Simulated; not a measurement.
# How the atoms of GeBr₂ vibrate

GeBr₂ (space group P3̄m1, No. 164). The arrows show how the atoms move in one of the vibrations at the zone centre; half a period later all arrows turn round. Modes computed with LDA by linear response (a plane-wave cutoff of 1061 eV and 9 × 9 × 4 k-points).

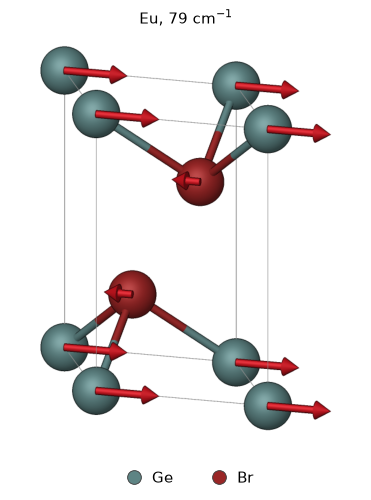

The Eu mode at 79 cm⁻¹ is twofold, so the motion can also point elsewhere; in it Ge has 69 % of the kinetic energy. It absorbs infrared light. For polar vibrations these are the transverse frequencies; the longitudinal partner, which the crystal's own electric field lifts, lies higher.

The structure was drawn up for calculations; no measured crystal of this kind stands behind it.

The run (DFPT phonons, LDA, GeBr2, 3 atoms, k-mesh 9×9×4, cutoff 1061.2 eV) took 1.7 min on 4 threads of Arm Neoverse V2, shared host.
